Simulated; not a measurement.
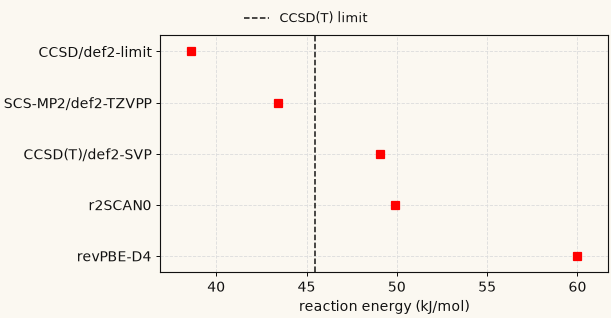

Electronic reaction energy of BSiH₃BrCl (B[SiH](Cl)Br) + CH₈AlNSi ([NH2][AlH][CH2][SiH3]) → CH₈AlBSi ([BH2][AlH][CH2][SiH3]) + SiNH₃BrCl (N[SiH](Cl)Br) (SMILES in brackets) at several levels (functionals in def2-TZVPP unless a basis is named), isolated molecules at PBE0-D4 triple-zeta geometries, minima by their frequencies, no zero-point or thermal terms. The line is frozen-core CCSD(T) at the basis limit (MP2 extrapolated from triple and quadruple zeta, plus CCSD(T) less MP2 in a smaller set). No dispersion term is added to r2SCAN0. The distance of SCS-MP2/def2-TZVPP and CCSD(T)/def2-SVP to the limit includes basis error.

> What do zero-point energy and temperature add?

Zero-point change −3.7 kJ/mol; at 298.15 K and 1 bar the CCSD(T) limit plus thermal terms gives an enthalpy of reaction of 43.4 and a free energy of 39.3 kJ/mol (harmonic PBE0-D4 modes, ideal gas).

> Give the values.

```csv
level,kJ/mol,less CCSD(T) limit
CCSD/def2-limit,38.6,−6.9
SCS-MP2/def2-TZVPP,43.4,−2.1
CCSD(T)/def2-SVP,49.1,3.6
r2SCAN0,49.9,4.4
revPBE-D4,60.0,14.5
CCSD(T) limit,45.5,0.0
```

Caveats: no scalar relativity up to krypton; outer-core shells are correlated without core-valence functions, which makes the correlated values less sure; one conformer of each flexible molecule.
